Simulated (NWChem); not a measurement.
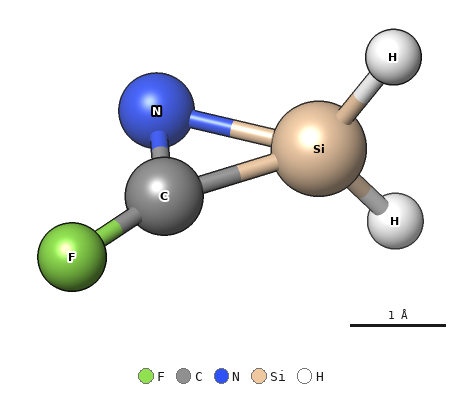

The structure as given in the input (ball-and-stick view, seen at a tilt).

**CH₂FNSi: single-point calculation**

- system: CH₂FNSi
- method: CCSD(T)/6-311+G**, RHF (NWChem 7.3.0)

The geometry comes from this level: PBE0-D4/def2-TZVP.

### The input
```
start work
memory 2200 mb

geometry noautosym nocenter noautoz
  load work.xyz
end

basis spherical bse
  F library 6-311+G**
  C library 6-311+G**
  N library 6-311+G**
  Si library 6-311+G**
  H library 6-311+G**
end

scf
  thresh 1e-08
  maxiter 80
  noprint "final vectors analysis"
end

ccsd
  freeze core 8
  maxiter 60
end

task ccsd(t) energy
```

### File work.xyz
```
6

F      1.423100    -1.608300     0.851500
C      0.513000    -0.815400     0.333600
N     -0.624100    -1.110900    -0.124500
Si    -0.284400     0.654600    -0.233900
H      0.001700     1.243400    -1.557500
H     -0.987300     1.572700     0.684600
```

Run on 1 thread of Intel Xeon @ 2.50GHz (Skylake/Cascade Lake), 16 GiB of memory available, shared host.

Command:
```bash
nwchem work.nw > work.out
```

### Log
```
Northwest Computational Chemistry Package (NWChem) 7.3.0
             --------------------------------------------------------

           Job information
           ---------------

    nwchem branch   = 7.3.0
    use scalapack   = T
    input           = work.nw
    prefix          = work.
    data base       = ./work.db
    status          = startup
    nproc           =        1

           Memory information
           ------------------

    heap     =     72089596 doubles =      550.0 Mbytes
    stack    =     72089601 doubles =      550.0 Mbytes
    global   =    144179200 doubles =     1100.0 Mbytes (distinct from heap & stack)
    total    =    288358397 doubles =     2200.0 Mbytes
    verify   = yes
    hardfail = no

           Directory information
           ---------------------

  0 permanent = .
  0 scratch   = .

                                NWChem Input Module
                                -------------------

 Scaling coordinates for geometry "geometry" by  1.889725989
 (inverse scale =  0.529177249)

                             Geometry "geometry" -> ""
                             -------------------------

 Output coordinates in angstroms (scale by  1.889725989 to convert to a.u.)

  No.       Tag          Charge          X              Y              Z
 ---- ---------------- ---------- -------------- -------------- --------------
    1 F                    9.0000     1.42310000    -1.60830000     0.85150000
    2 C                    6.0000     0.51300000    -0.81540000     0.33360000
    3 N                    7.0000    -0.62410000    -1.11090000    -0.12450000
    4 Si                  14.0000    -0.28440000     0.65460000    -0.23390000
    5 H                    1.0000     0.00170000     1.24340000    -1.55750000
    6 H                    1.0000    -0.98730000     1.57270000     0.68460000

      Atomic Mass
      -----------

      F                 18.998400
      C                 12.000000
      N                 14.003070
      Si                27.976930
      H                  1.007825

 Effective nuclear repulsion energy (a.u.)     147.1545700159

            Nuclear Dipole moment (a.u.)
            ----------------------------
        X                 Y               Z
 ---------------- ---------------- ----------------
    12.3777052252   -28.6537261922     8.7798559155

            XYZ format geometry
            -------------------
     6
 geometry
 F                     1.42310000    -1.60830000     0.85150000
 C                     0.51300000    -0.81540000     0.33360000
 N                    -0.62410000    -1.11090000    -0.12450000
 Si                   -0.28440000     0.65460000    -0.23390000
 H                     0.00170000     1.24340000    -1.55750000
 H                    -0.98730000     1.57270000     0.68460000

 ==============================================================================
                                internuclear distances
 ------------------------------------------------------------------------------
       center one      |      center two      | atomic units |  angstroms
 ------------------------------------------------------------------------------
    2 C                |   1 F                |     2.48209  |     1.31347
    3 N                |   2 C                |     2.38298  |     1.26102
    4 Si               |   2 C                |     3.33728  |     1.76601
    4 Si               |   3 N                |     3.40379  |     1.80121
    5 H                |   4 Si               |     2.79044  |     1.47664
    6 H                |   4 Si               |     2.79054  |     1.47669
 ------------------------------------------------------------------------------
                         number of included internuclear distances:          6
 ==============================================================================

 ==============================================================================
                                 internuclear angles
 ------------------------------------------------------------------------------
        center 1       |       center 2       |       center 3       |  degrees
 ------------------------------------------------------------------------------
    1 F                |   2 C                |   3 N                |   128.80
    1 F                |   2 C                |   4 Si               |   160.40
    3 N                |   2 C                |   4 Si               |    70.80
    3 N                |   2 C                |   4 Si               |    70.80
    4 Si               |   2 C                |   3 N                |    70.80
    2 C                |   4 Si               |   5 H                |   122.17
    2 C                |   4 Si               |   6 H                |   122.18
    3 N                |   4 Si               |   5 H                |   118.80
    3 N                |   4 Si               |   6 H                |   118.81
    5 H                |   4 Si               |   6 H                |   113.69
 ------------------------------------------------------------------------------
                            number of included internuclear angles:         10
 ==============================================================================

                      Basis "ao basis" -> "" (spherical)
                      -----
  [basis functions not shown]

 Summary of "ao basis" -> "" (spherical)
 ------------------------------------------------------------------------------
       Tag                 Description            Shells   Functions and Types
 ---------------- ------------------------------  ------  ---------------------
 F                         6-311+G**                10       22   5s4p1d
 C                         6-311+G**                10       22   5s4p1d
 N                         6-311+G**                10       22   5s4p1d
 Si                        6-311+G**                14       30   7s6p1d
 H                         6-311+G**                 4        6   3s1p

                                 NWChem SCF Module
                                 -----------------

  ao basis        = "ao basis"
  functions       =   108
  atoms           =     6
  closed shells   =    19
  open shells     =     0
  charge          =   0.00
  wavefunction    = RHF
  input vectors   = atomic
  output vectors  = ./work.movecs
  use symmetry    = F
  symmetry adapt  = F

 Summary of "ao basis" -> "ao basis" (spherical)
 ------------------------------------------------------------------------------
       Tag                 Description            Shells   Functions and Types
 ---------------- ------------------------------  ------  ---------------------
 F                         6-311+G**                10       22   5s4p1d
 C                         6-311+G**                10       22   5s4p1d
 N                         6-311+G**                10       22   5s4p1d
 Si                        6-311+G**                14       30   7s6p1d
 H                         6-311+G**                 4        6   3s1p

 Forming initial guess at       0.1s

      Superposition of Atomic Density Guess
      -------------------------------------

 Sum of atomic energies:        -481.22133177

      Non-variational initial energy
      ------------------------------

 Total energy =    -482.840525
 1-e energy   =    -957.171122
 2-e energy   =     327.176027
 HOMO         =      -0.283053
 LUMO         =      -0.006185

 Starting SCF solution at       0.9s

 ----------------------------------------------
         Quadratically convergent ROHF

 Convergence threshold     :          1.000E-08
 Maximum no. of iterations :           80
 Final Fock-matrix accuracy:          1.000E-10
 ----------------------------------------------

              iter       energy          gnorm     gmax       time
             ----- ------------------- --------- --------- --------
                 1     -481.7513908348  1.16D+00  2.71D-01      2.9
                 2     -481.8282635050  3.61D-01  6.08D-02      7.3
                 3     -481.8417214341  1.55D-02  3.94D-03     14.2
                 4     -481.8417726007  1.17D-04  2.96D-05     22.6
                 5     -481.8417726033  1.15D-08  2.09D-09     37.8
                 6     -481.8417726033  4.41D-10  1.11D-10     43.5

       Final RHF  results
       ------------------

         Total SCF energy =   -481.841772603274
      One-electron energy =   -958.597089475241
      Two-electron energy =    329.600746856099
 Nuclear repulsion energy =    147.154570015868

        Time for solution =     42.6s

             Final eigenvalues
             -----------------

              1
    1  -68.8393
    2  -26.3359
    3  -15.5781
    4  -11.3667
    5   -6.1835
    6   -4.2913
    7   -4.2912
    8   -4.2896
    9   -1.6602
   10   -1.2636
   11   -0.8439
   12   -0.7742
   13   -0.7176
   14   -0.6908
   15   -0.6402
   16   -0.5518
   17   -0.5336
   18   -0.4525
   19   -0.3939
   20    0.0418
   21    0.0498
   22    0.0654
   23    0.0736
   24    0.1130
   25    0.1134
   26    0.1211
   27    0.1321
   28    0.1583
   29    0.1635

 center of mass
 --------------
 x =   0.39065892 y =  -0.87549391 z =   0.27751999

 moments of inertia (a.u.)
 ------------------
         330.329051422395         137.067043944528         -89.504389424128
         137.067043944528         233.140566139639          97.822095187796
         -89.504389424128          97.822095187796         433.785139538184

  Mulliken analysis of the total density
  --------------------------------------

    Atom       Charge   Shell Charges
 -----------   ------   -------------------------------------------------------
    1 F    9     9.17   1.08  0.92  1.14  1.08  2.42  0.89  1.69 -0.04 -0.02  0.01
    2 C    6     6.07   1.10  0.89  0.56  0.74  1.44  0.56  0.40  0.14  0.05  0.19
    3 N    7     7.38   1.10  0.90  0.70  0.89  1.70  0.94  1.18 -0.03 -0.04  0.04
    4 Si  14    13.07   0.79  1.18  0.96  1.03  0.74  0.40  1.96  3.95  0.59  1.24 -0.00  0.00  0.01  0.24
    5 H    1     1.16   0.24  0.63  0.28  0.01
    6 H    1     1.16   0.24  0.63  0.28  0.01

       Multipole analysis of the density wrt the origin
       ------------------------------------------------

     L   x y z        total         open         nuclear
     -   - - -        -----         ----         -------
     0   0 0 0      0.000000      0.000000     38.000000

     1   1 0 0     -0.009595      0.000000     12.377705
     1   0 1 0      1.448927      0.000000    -28.653726
     1   0 0 1     -0.216976      0.000000      8.779856

     2   2 0 0    -23.451996      0.000000     87.989501
     2   1 1 0     -0.662783      0.000000    -80.036573
     2   1 0 1     -0.559211      0.000000     45.457484
     2   0 2 0    -24.810044      0.000000    164.004913
     2   0 1 1      0.092067      0.000000    -57.110748
     2   0 0 2    -22.218145      0.000000     39.146429

                   Four-Index Transformation
                   -------------------------
          Number of basis functions:            108
          Number of shells:                      52
          Number of occupied orbitals:           19
          Number of occ. correlated orbitals:    11
          Block length:                          16
          Superscript MO index range:      9 -   19
          Subscript MO index range:        9 -  108
          MO coefficients read from:  ./work.movecs
          Number of operator matrices in core:  132
          Half-transformed integrals produced

     Pass:    1     Index range:    9  -   19     Time:      8.59
 ------------------------------------------
 MP2 Energy (coupled cluster initial guess)
 ------------------------------------------
 Reference energy:           -481.841772603274421
 MP2 Corr. energy:             -0.606679051874219
 Total MP2 energy:           -482.448451655148631

 ****************************************************************************
              the segmented parallel ccsd program:    1 nodes
 ****************************************************************************

 level of theory    ccsd(t)
 number of core         8
 number of occupied    11
 number of virtual     89
 number of deleted      0
 total functions      108
 number of shells      52
 basis label          566

   ***** ccsd parameters *****
   iprt   =     0
   convi  =  0.100E-05
   maxit  =    60
   mxvec  =     5
 memory            144162820
  Using  1 OpenMP thread(s) in CCSD
  Failed reading restart vector from ./work.t2
  Using MP2 initial guess vector

 iter     correlation     delta       rms       T2     Non-T2      Main
             energy      energy      error      ampl     ampl      Block
                                                time     time      time
   1     -0.6005768746 -6.006D-01  6.509D-02    27.99     0.01    26.99
   2     -0.6216497238 -2.107D-02  1.349D-01    26.64     0.01    25.67
   3     -0.6212874750  3.622D-04  1.211D-02    26.63     0.02    25.66
   4     -0.6237759688 -2.488D-03  4.284D-03    30.50     0.03    29.72
   5     -0.6242351755 -4.592D-04  1.248D-03    22.74     0.01    21.86
   6     -0.6242305271  4.648D-06  1.872D-03    23.18     0.02    22.40
   7     -0.6242195945  1.093D-05  4.688D-04    30.79     0.01    29.63
   8     -0.6242203171 -7.226D-07  5.737D-04    25.52     0.04    24.32
   9     -0.6242150862  5.231D-06  1.256D-04    23.05     0.01    22.22
  10     -0.6242175101 -2.424D-06  1.088D-04    22.23     0.01    21.54
  11     -0.6242184904 -9.804D-07  5.316D-06    26.29     0.02    25.42
  12     -0.6242189816 -4.912D-07  5.925D-06    21.14     0.02    20.47
  13     -0.6242192249 -2.433D-07  3.044D-06    25.31     0.03    24.19
  14     -0.6242192845 -5.956D-08  9.079D-07    28.14     0.02    27.30
                  *************converged*************

 -----------
 CCSD Energy
 -----------
 Reference energy:            -481.841772603274421
 CCSD corr. energy:             -0.624219284454134
 Total CCSD energy:           -482.465991887728535

 --------------------------------
 Spin Component Scaled (SCS) CCSD
 --------------------------------
 Same spin contribution:                 -0.137759064439875
 Same spin scaling factor:                1.130000000000000
 Opposite spin contribution:             -0.486460220014259
 Opposite spin scaling fact.:             1.270000000000000
 SCS-CCSD correlation energy:            -0.773472222235168
 Total SCS-CCSD energy:                -482.615244825509592
 memory            144162820

*********triples calculation*********

nkpass=    1; nvpass=    1; memdrv=         436723; memtrn=        1038959; memavail=      144161828
 memory available/node                      144161828
 total number of virtual orbitals        89
 number of virtuals per integral pass    89
 number of integral evaluations           1
 number of occupied per triples pass     11
 number of triples passes                 1

 commencing integral evaluation        1 at         369.15
  symmetry use  F
 commencing triples evaluation - blocking       1
 Time for integral evaluation pass     1       23.90
 Time for triples evaluation pass      1       53.13

 pseudo-e(mp4)  -0.26820527962160E-01
 pseudo-e(mp5)   0.15699273419525E-02
        e(t)    -0.25250600620208E-01

 --------------
 CCSD(T) Energy
 --------------
 Reference energy:                    -481.841772603274421

 CCSD corr. energy:                     -0.624219284454134
 T(CCSD) corr. energy:                  -0.026820527962160
 Total CCSD+T(CCSD) energy:           -482.492812415690707

 CCSD corr. energy:                     -0.624219284454134
 (T) corr. energy:                      -0.025250600620208
 Total CCSD(T) energy:                -482.491242488348746

 routine      calls  cpu(0)   cpu-min  cpu-ave  cpu-max   i/o
 aoccsd          1     0.04     0.04     0.04     0.04    0.00
 iterdrv         1     0.07     0.07     0.07     0.07    0.00
 pampt          14     0.52     0.52     0.52     0.52    0.00
 t2pm           14     1.34     1.34     1.34     1.34    0.00
 sxy            14     6.32     6.32     6.32     6.32    0.00
 ints     25644696   253.86   253.86   253.86   253.86    0.00
 t2eri       19292    68.89    68.89    68.89    68.89    0.00
 idx2        19292    11.22    11.22    11.22    11.22    0.00
 idx34          14     0.71     0.71     0.71     0.71    0.00
 ht2pm          14     1.19     1.19     1.19     1.19    0.00
 itm            14     9.69     9.69     9.69     9.69    0.00
 pdiis          14     0.24     0.24     0.24     0.24    0.00
 triples         1     0.00     0.00     0.00     0.00    0.00
 rdtrpo          1     0.03     0.03     0.03     0.03    0.00
 trpmos          1    23.90    23.90    23.90    23.90    0.00
 trpdrv          1     3.15     3.15     3.15     3.15    0.00
 dovvv      129228    32.28    32.28    32.28    32.28    0.00
 doooo      129228     5.71     5.71     5.71     5.71    0.00
 tengy      118459    11.84    11.84    11.84    11.84    0.00
 Total               431.00   431.00   431.00   431.00    0.00

 Task  times  cpu:      489.7s     wall:      489.7s
 Total times  cpu:      489.7s     wall:      489.7s
```

### Results in brief

```csv
quantity,value
outcome,converged
total energy,−482.491242 hartree
SCF energy,−481.841773 hartree
MP2 energy,−482.448452 hartree
CCSD energy,−482.465992 hartree
correlation energy,−0.649470 hartree
(T) correction,−0.025251 hartree
basis functions,108
wall time,8.2 min
peak memory,0.35 GiB
```
